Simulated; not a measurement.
## Geometry relaxation of C$_{2}$H$_{6}$Cl$_{2}$Ga (part 2 of 2)

C$_{2}$H$_{6}$Cl$_{2}$Ga, multiplicity 2; UKS PBE/def2-SVP. The run did not end well. The input holds or restrains some coordinates. It belongs to a series of runs on one base structure; here: pulled along the bonds that form and break, towards end A.

Geometry of the input (Å):
```
Ga 0.0000  0.0000  0.0000
H  0.0000  0.0000  1.8200
Cl 1.9398  0.0000  -1.1200
C  -1.7147  0.0000  -0.9900
H  -2.2748  -0.9305  -0.7608
H  -2.3188  0.8797  -0.6846
C  -1.4385  0.0696  -2.4831
H  -2.3553  -0.2101  -3.0429
H  -1.1392  1.1028  -2.7568
H  -0.6190  -0.6331  -2.7415
Cl 0.0000  0.0000  3.4900
```

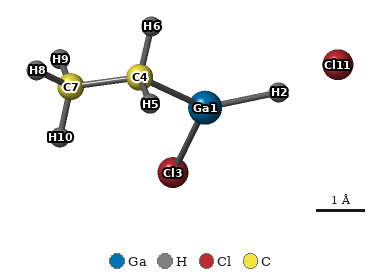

The geometry at step 14 of the log (ball-and-stick view, seen at a tilt; atoms are numbered from 1 in the order of the input).

Trajectory as extended XYZ (Å, eV, eV/Å), 20 of the 25 frames kept, from step=1 to step=25:
```
11
Properties=species:S:1:pos:R:3:forces:R:3 step=1 energy=-79558.11885
Ga    0.0000    0.0000    0.0000    0.6946   0.0236   0.4067
H     0.0000    0.0000    1.8200    0.1699  -0.0068   1.1117
Cl    1.9398    0.0000   -1.1200   -0.6684  -0.0103   0.4028
C    -1.7147    0.0000   -0.9900   -0.4508   0.0838  -0.4620
H    -2.2748   -0.9305   -0.7608    0.0729   0.0466   0.4102
H    -2.3188    0.8797   -0.6846   -0.0183  -0.1488   0.3801
C    -1.4385    0.0696   -2.4831    0.2069   0.0160  -0.0202
H    -2.3553   -0.2101   -3.0429    0.0768   0.0566  -0.1680
H    -1.1392    1.1028   -2.7568    0.0613  -0.1796  -0.2569
H    -0.6190   -0.6331   -2.7415   -0.1086   0.1177  -0.3860
Cl    0.0000    0.0000    3.4900   -0.0364   0.0012  -1.4184
11
Properties=species:S:1:pos:R:3:forces:R:3 step=2 energy=-79557.76709
Ga    0.0053    0.0005    0.0106    0.3476   0.0306  -0.2126
H     0.0031   -0.0001    1.6250    0.2321  -0.0074   0.9740
Cl    1.9304   -0.0002   -1.1139   -0.7110  -0.0118   0.4708
C    -1.7172    0.0007   -0.9930   -0.0192   0.0519  -0.2908
H    -2.2735   -0.9298   -0.7543    0.0673   0.0406   0.3644
H    -2.3194    0.8777   -0.6785   -0.0280  -0.1178   0.3407
C    -1.4369    0.0697   -2.4847    0.0469  -0.0028  -0.0371
H    -2.3537   -0.2090   -3.0457    0.0820   0.0623  -0.1787
H    -1.1378    1.1007   -2.7614    0.0693  -0.1303  -0.2453
H    -0.6200   -0.6318   -2.7481   -0.0746   0.0843  -0.3508
Cl   -0.0006    0.0000    3.6744   -0.0124   0.0004  -0.8347
11
Properties=species:S:1:pos:R:3:forces:R:3 step=4 energy=-79557.53361
Ga   -0.0006    0.0092   -0.0371   -0.1000   0.0200   0.0256
H     0.0767   -0.0004    1.5243    0.1456  -0.0021   0.8712
Cl    1.8867   -0.0012   -1.1003   -0.0009  -0.0055  -0.0095
C    -1.7090    0.0020   -1.0332    0.0403   0.0058  -0.1154
H    -2.2374   -0.9271   -0.7237    0.0487   0.0295   0.0469
H    -2.3072    0.8583   -0.6527   -0.0088  -0.0652   0.0317
C    -1.4583    0.0694   -2.5358   -0.0381  -0.0102   0.0105
H    -2.3739   -0.1890   -3.1050   -0.0379   0.0424  -0.1014
H    -1.1376    1.0878   -2.8296    0.0072  -0.0176  -0.1275
H    -0.6552   -0.6312   -2.8405   -0.0601   0.0024  -0.1454
Cl   -0.0048    0.0006    4.0638    0.0039   0.0004  -0.4867
11
Properties=species:S:1:pos:R:3:forces:R:3 step=5 energy=-79557.56429
Ga    0.0061    0.0183    0.0209   -0.0763  -0.0032  -0.1754
H     0.1576    0.0075    1.5904   -0.0111   0.0079   0.6094
Cl    1.8921    0.0072   -1.0454    0.1080   0.0019  -0.0427
C    -1.6645   -0.0078   -1.0570   -0.0451  -0.0003  -0.0740
H    -2.1723   -0.9436   -0.7342   -0.0044  -0.0143  -0.0087
H    -2.2794    0.8258   -0.6530   -0.0378  -0.0188  -0.0204
C    -1.4887    0.0721   -2.5778    0.1389  -0.0656   0.0668
H    -2.4465   -0.1283   -3.1082    0.0303   0.0374   0.0735
H    -1.1372    1.0758   -2.8901   -0.0063  -0.0097  -0.0223
H    -0.7423   -0.6608   -2.9579   -0.1150   0.0651   0.0575
Cl   -0.0454    0.0122    4.1427    0.0188  -0.0003  -0.4637
11
Properties=species:S:1:pos:R:3:forces:R:3 step=6 energy=-79557.57982
Ga    0.0543    0.0250   -0.0063   -0.0010   0.0547  -0.1547
H     0.2498    0.0650    1.5569   -0.0331  -0.0183   0.6437
Cl    1.9325    0.0503   -1.1015   -0.0046  -0.0129  -0.0071
C    -1.6440   -0.0216   -1.0341    0.0124  -0.0245   0.0842
H    -2.1355   -0.9648   -0.7072    0.0036  -0.0152  -0.0250
H    -2.2669    0.7991   -0.6181    0.0030   0.0221   0.0136
C    -1.4911    0.0672   -2.5478   -0.1002   0.0111  -0.1155
H    -2.4786   -0.0416   -3.0443   -0.0391  -0.0086  -0.0139
H    -1.0774    1.0410   -2.8766    0.0528   0.0026   0.0390
H    -0.8352   -0.7249   -2.9576    0.0430  -0.0218   0.0075
Cl   -0.2283   -0.0163    4.0670    0.0632   0.0108  -0.4719
11
Properties=species:S:1:pos:R:3:forces:R:3 step=7 energy=-79557.57454 accepted=F
Ga    0.1022    0.0551   -0.0265    0.0011  -0.0299  -0.1659
H     0.3500    0.0961    1.5282   -0.0686  -0.0042   0.6306
Cl    1.9618    0.0838   -1.1600   -0.0422   0.0024  -0.0002
C    -1.6203   -0.0303   -1.0121    0.0039  -0.0151   0.1680
H    -2.0930   -0.9812   -0.6780    0.0245   0.0123  -0.0013
H    -2.2450    0.7820   -0.5804    0.0176   0.0106  -0.0009
C    -1.5034    0.0602   -2.5259   -0.1398  -0.0004  -0.3058
H    -2.5157    0.0245   -2.9956    0.1336  -0.0115   0.0415
H    -1.0296    1.0076   -2.8611   -0.0037  -0.0854   0.0374
H    -0.9140   -0.7781   -2.9566   -0.0323   0.1020   0.0498
Cl   -0.4137   -0.0412    3.9985    0.1058   0.0192  -0.4532
11
Properties=species:S:1:pos:R:3:forces:R:3 step=9 energy=-79557.58822
Ga    0.0951    0.0460   -0.0212   -0.0238   0.0065  -0.1281
H     0.3507    0.1049    1.5370   -0.0837  -0.0169   0.5809
Cl    1.9440    0.0853   -1.1674   -0.0017  -0.0050  -0.0077
C    -1.6267   -0.0370   -1.0105   -0.0157  -0.0101   0.0911
H    -2.0934   -0.9928   -0.6825   -0.0049   0.0200  -0.0054
H    -2.2519    0.7729   -0.5731    0.0193  -0.0162  -0.0150
C    -1.5049    0.0627   -2.5280    0.0087   0.0339  -0.0983
H    -2.5087    0.0406   -3.0096    0.0591  -0.0045   0.0371
H    -1.0072    1.0030   -2.8471   -0.0464  -0.0576   0.0091
H    -0.9154   -0.7758   -2.9523   -0.0194   0.0310   0.0036
Cl   -0.4020   -0.0314    3.9849    0.1085   0.0189  -0.4672
11
Properties=species:S:1:pos:R:3:forces:R:3 step=10 energy=-79557.60018
Ga    0.1175    0.0560   -0.0203   -0.0382  -0.0029  -0.2032
H     0.4272    0.1375    1.5227   -0.1165  -0.0175   0.6360
Cl    1.9470    0.0639   -1.1999    0.0089  -0.0061  -0.0157
C    -1.6151   -0.0306   -0.9899    0.0103  -0.0029   0.0511
H    -2.0797   -0.9834   -0.6523   -0.0086   0.0043  -0.0009
H    -2.2352    0.7823   -0.5529    0.0027  -0.0033  -0.0050
C    -1.5086    0.0604   -2.5110    0.0046   0.0078  -0.0338
H    -2.5159    0.0185   -2.9813    0.0276  -0.0034   0.0250
H    -1.0313    1.0058   -2.8409   -0.0216  -0.0197   0.0042
H    -0.9097   -0.7698   -2.9370   -0.0119   0.0151   0.0078
Cl   -0.5165   -0.0623    3.8931    0.1427   0.0286  -0.4656
11
Properties=species:S:1:pos:R:3:forces:R:3 step=11 energy=-79557.60520
Ga    0.1549    0.0701   -0.0314   -0.0449  -0.0180  -0.1816
H     0.5049    0.1835    1.5025   -0.1354  -0.0194   0.5960
Cl    1.9594    0.0337   -1.2539   -0.0162  -0.0061   0.0079
C    -1.5978   -0.0234   -0.9615    0.0292   0.0088  -0.0199
H    -2.0579   -0.9740   -0.6124    0.0054  -0.0020   0.0068
H    -2.2126    0.7919   -0.5228    0.0041   0.0035   0.0079
C    -1.5134    0.0582   -2.4864   -0.0091  -0.0018   0.0319
H    -2.5252   -0.0062   -2.9405   -0.0123  -0.0028   0.0014
H    -1.0596    1.0093   -2.8295   -0.0057   0.0088   0.0004
H    -0.9053   -0.7626   -2.9150    0.0031  -0.0118  -0.0020
Cl   -0.6679   -0.1021    3.7812    0.1817   0.0408  -0.4489
11
Properties=species:S:1:pos:R:3:forces:R:3 step=12 energy=-79557.63119
Ga    0.1729    0.0858   -0.0243    0.0018  -0.0295  -0.2072
H     0.5775    0.2819    1.4878   -0.1750  -0.0222   0.6071
Cl    1.9669   -0.0437   -1.2638   -0.0409  -0.0113   0.0240
C    -1.5837   -0.0212   -0.9353   -0.0558  -0.0038  -0.0384
H    -2.0318   -0.9790   -0.5890    0.0204   0.0034   0.0280
H    -2.2097    0.7836   -0.4933    0.0166  -0.0006   0.0238
C    -1.5183    0.0623   -2.4611    0.0269   0.0065   0.0046
H    -2.5330   -0.0267   -2.9052   -0.0014  -0.0021   0.0127
H    -1.0919    1.0251   -2.8078   -0.0105  -0.0007  -0.0024
H    -0.8933   -0.7426   -2.8967   -0.0074  -0.0020   0.0016
Cl   -0.7761   -0.1471    3.6191    0.2253   0.0623  -0.4537
11
Properties=species:S:1:pos:R:3:forces:R:3 step=14 energy=-79557.67684
Ga    0.2223    0.1136   -0.0190   -0.0981  -0.0747  -0.2056
H     0.6721    0.4631    1.4553   -0.1780  -0.0210   0.5508
Cl    1.9737   -0.1843   -1.2948   -0.0260  -0.0146   0.0669
C    -1.5555   -0.0245   -0.8841   -0.0096   0.0125  -0.0312
H    -1.9667   -0.9969   -0.5319    0.0274   0.0073   0.0147
H    -2.1884    0.7595   -0.4165    0.0098   0.0000   0.0094
C    -1.5244    0.0714   -2.4108    0.0025  -0.0023   0.0307
H    -2.5444   -0.0521   -2.8329   -0.0133  -0.0013  -0.0022
H    -1.1429    1.0521   -2.7601   -0.0110   0.0022   0.0031
H    -0.8795   -0.7065   -2.8661   -0.0064  -0.0045   0.0096
Cl   -0.9869   -0.2169    3.2912    0.3027   0.0964  -0.4462
11
Properties=species:S:1:pos:R:3:forces:R:3 step=15 energy=-79557.71507
Ga    0.2223    0.1189   -0.0077   -0.1316  -0.0614  -0.1345
H     0.7304    0.5684    1.4244   -0.2194  -0.0158   0.5367
Cl    1.9948   -0.2578   -1.2368   -0.0412  -0.0406   0.0346
C    -1.5590   -0.0264   -0.8649    0.0547  -0.0020   0.0062
H    -1.9515   -1.0067   -0.5132    0.0126   0.0187  -0.0013
H    -2.1970    0.7470   -0.3873    0.0120  -0.0062   0.0033
C    -1.5325    0.0771   -2.3908   -0.0079  -0.0037   0.0092
H    -2.5515   -0.0596   -2.8121    0.0010  -0.0018   0.0013
H    -1.1670    1.0657   -2.7366   -0.0143  -0.0078   0.0080
H    -0.8764   -0.6893   -2.8505   -0.0161   0.0041   0.0111
Cl   -1.0332   -0.2589    3.1057    0.3504   0.1164  -0.4745
11
Properties=species:S:1:pos:R:3:forces:R:3 step=16 energy=-79557.78627
Ga    0.2051    0.1262    0.0281   -0.2093  -0.0989  -0.1128
H     0.7729    0.6841    1.4018   -0.2203   0.0132   0.5428
Cl    1.9791   -0.3362   -1.1741   -0.0029  -0.0700   0.0367
C    -1.5634   -0.0272   -0.8492    0.0509   0.0092   0.0415
H    -1.9421   -1.0137   -0.5006   -0.0068   0.0191  -0.0110
H    -2.2088    0.7366   -0.3672   -0.0143  -0.0088  -0.0099
C    -1.5336    0.0822   -2.3743   -0.0039   0.0006   0.0018
H    -2.5492   -0.0656   -2.8007    0.0036  -0.0024   0.0152
H    -1.1805    1.0767   -2.7163   -0.0086  -0.0107   0.0122
H    -0.8675   -0.6751   -2.8348   -0.0087   0.0065   0.0142
Cl   -1.0326   -0.3096    2.9176    0.4202   0.1422  -0.5308
11
Properties=species:S:1:pos:R:3:forces:R:3 step=17 energy=-79557.87173
Ga    0.1893    0.1569    0.0486   -0.1935  -0.2493   0.0842
H     0.7851    0.8454    1.3628   -0.2065   0.0314   0.4173
Cl    1.9687   -0.4641   -1.0919   -0.0803  -0.0417   0.1148
C    -1.5713   -0.0194   -0.8348    0.0086   0.0415  -0.0235
H    -1.9348   -1.0126   -0.4895    0.0269   0.0201  -0.0046
H    -2.2332    0.7316   -0.3559   -0.0110   0.0031  -0.0197
C    -1.5338    0.0896   -2.3592   -0.0204   0.0100  -0.0107
H    -2.5444   -0.0764   -2.7913    0.0078  -0.0001   0.0081
H    -1.1966    1.0904   -2.6996   -0.0124  -0.0114   0.0062
H    -0.8520   -0.6566   -2.8149   -0.0098   0.0075   0.0164
Cl   -0.9975   -0.4066    2.7558    0.4908   0.1889  -0.5887
11
Properties=species:S:1:pos:R:3:forces:R:3 step=19 energy=-79558.30973
Ga    0.0742    0.0878    0.2334    0.0451  -0.4871   0.0644
H     0.8334    1.0987    1.2676   -0.0270   0.2172   0.1332
Cl    1.9343   -0.5851   -0.9091   -0.4892   0.0535   0.5242
C    -1.6025   -0.0107   -0.8219   -0.0857   0.0558  -0.2630
H    -1.9625   -1.0094   -0.4937   -0.0572  -0.0136  -0.0205
H    -2.2801    0.7345   -0.3602   -0.0577   0.0326  -0.0123
C    -1.5289    0.0999   -2.3449    0.0532   0.0218   0.1185
H    -2.5300   -0.0764   -2.7946   -0.0192   0.0031   0.0073
H    -1.1976    1.1027   -2.6820    0.0115   0.0160   0.0215
H    -0.8360   -0.6423   -2.7891    0.0174   0.0028   0.0383
Cl   -0.8249   -0.5213    2.4249    0.6089   0.0979  -0.6117
11
Properties=species:S:1:pos:R:3:forces:R:3 step=20 energy=-79558.47411
Ga    0.0135    0.0536    0.3169    0.0976  -0.1954  -0.9561
H     0.8567    1.1661    1.1811    0.0977   0.4969   0.0107
Cl    1.8685   -0.6101   -0.7611   -0.0923  -0.1016   0.2810
C    -1.6227   -0.0077   -0.8233   -0.0885   0.1693  -0.3056
H    -1.9849   -1.0096   -0.5089   -0.0580  -0.0484  -0.0034
H    -2.3114    0.7336   -0.3726   -0.0812   0.0422  -0.0323
C    -1.5225    0.1072   -2.3435    0.0517   0.0129   0.1934
H    -2.5166   -0.0761   -2.8060   -0.0252   0.0089  -0.0170
H    -1.1947    1.1122   -2.6744    0.0203   0.0402   0.0188
H    -0.8200   -0.6307   -2.7786    0.0316  -0.0052   0.0395
Cl   -0.6865   -0.5602    2.3006    0.0462  -0.4197   0.7710
11
Properties=species:S:1:pos:R:3:forces:R:3 step=21 energy=-79558.61651
Ga   -0.0063   -0.0028    0.3165    0.1439  -0.2924  -0.5842
H     0.7497    1.2521    1.0359    0.1084   0.5667   0.0183
Cl    1.8598   -0.7580   -0.6540   -0.1548  -0.0706   0.2043
C    -1.6327   -0.0209   -0.8313   -0.3525  -0.0733  -0.1634
H    -2.0024   -1.0442   -0.5878    0.0268   0.0210   0.0655
H    -2.3518    0.6833   -0.3667    0.0178   0.0738   0.0027
C    -1.5153    0.1475   -2.3396    0.1268  -0.0449   0.0600
H    -2.4981   -0.0511   -2.8212   -0.0040   0.0201  -0.0161
H    -1.2075    1.1666   -2.6424    0.0313   0.0681   0.0245
H    -0.7881   -0.5670   -2.7752    0.0099   0.0284  -0.0171
Cl   -0.5280   -0.5270    2.3961    0.0465  -0.2968   0.4055
11
Properties=species:S:1:pos:R:3:forces:R:3 step=22 energy=-79558.70645
Ga   -0.0050    0.0067    0.2691    0.1916  -0.4649  -0.0426
H     0.6196    1.3451    0.9157    0.0801   0.6459  -0.0373
Cl    1.8040   -0.9225   -0.6029   -0.1181  -0.0330   0.0310
C    -1.6762   -0.0501   -0.8244   -0.1831  -0.0145  -0.2548
H    -2.0120   -1.0860   -0.5836    0.0511   0.0514  -0.0442
H    -2.4025    0.6447   -0.3563    0.0722   0.0573  -0.0059
C    -1.4861    0.1722   -2.3182   -0.0940  -0.0587   0.0605
H    -2.4463   -0.0251   -2.8455   -0.0037   0.0383  -0.0619
H    -1.1893    1.2121   -2.5621    0.0000   0.0029   0.0239
H    -0.7312   -0.5102   -2.7581    0.0152   0.0153   0.0443
Cl   -0.3956   -0.5086    2.3966   -0.0114  -0.2400   0.2872
11
Properties=species:S:1:pos:R:3:forces:R:3 step=24 energy=-79558.80741
Ga    0.0283   -0.0663    0.2952    0.1297  -0.1484   0.1284
H     0.2876    1.4345    0.7350    0.0797   0.7456  -0.3057
Cl    1.6365   -1.1698   -0.6859   -0.0421  -0.0557  -0.0164
C    -1.7096   -0.0597   -0.8299    0.0741  -0.0634   0.0212
H    -1.9333   -1.1193   -0.5734   -0.1746   0.0140  -0.1234
H    -2.4142    0.6315   -0.3260    0.0828  -0.0614  -0.0066
C    -1.4430    0.2131   -2.2887   -0.0080  -0.0245  -0.0044
H    -2.3561   -0.0035   -2.8938    0.0289   0.0328   0.0137
H    -1.1765    1.2748   -2.4666   -0.0352  -0.0083  -0.0221
H    -0.6244   -0.4183   -2.6900   -0.0412  -0.0012   0.0013
Cl   -0.2158   -0.4385    2.4544   -0.0941  -0.4295   0.3139
11
Properties=species:S:1:pos:R:3:forces:R:3 step=25 energy=-79558.82117
Ga    0.0798   -0.0371    0.3130    0.0104  -0.2677   0.1420
H     0.1470    1.4815    0.7689    0.1397   0.6251  -0.4183
Cl    1.5962   -1.2337   -0.7183   -0.0717   0.1051   0.0770
C    -1.6775   -0.0721   -0.8342   -0.1463  -0.1070  -0.0274
H    -1.9519   -1.1265   -0.6046    0.0253   0.0612  -0.0017
H    -2.3491    0.6346   -0.3099    0.0318  -0.0174  -0.0069
C    -1.4355    0.2112   -2.2930    0.0985   0.0342   0.0186
H    -2.3611    0.0154   -2.8854    0.0029  -0.0025   0.0357
H    -1.1607    1.2704   -2.4676   -0.0021   0.0171  -0.0302
H    -0.6335   -0.4297   -2.7124   -0.0428   0.0007  -0.0144
Cl   -0.1741   -0.4356    2.4738   -0.0459  -0.4487   0.2256
```

What the run reported:

```csv
quantity,value
outcome,not converged
wall time,61 s (CPU time 3.8 min)
peak memory,0.23 GiB
```

What went wrong:

The run did not converge: “geometry relaxation did not converge after 25 steps: max|allowed force component| = 6.25e-1 eV/Å without the restraints, 2.89e-1 eV/Å with the forces of `relax.restrain` added, the figure compared with `relax.f_tol` (threshold 1.5e-1). Raise `relax.max_steps` over both its present limit and 25, loosen `relax.f_tol`, or start from a geometry closer to equilibrium …” Its last values aren't those of a finished run.

Hardware: 4 threads of Arm Neoverse V2. The host was shared with other jobs. The program was a development build.
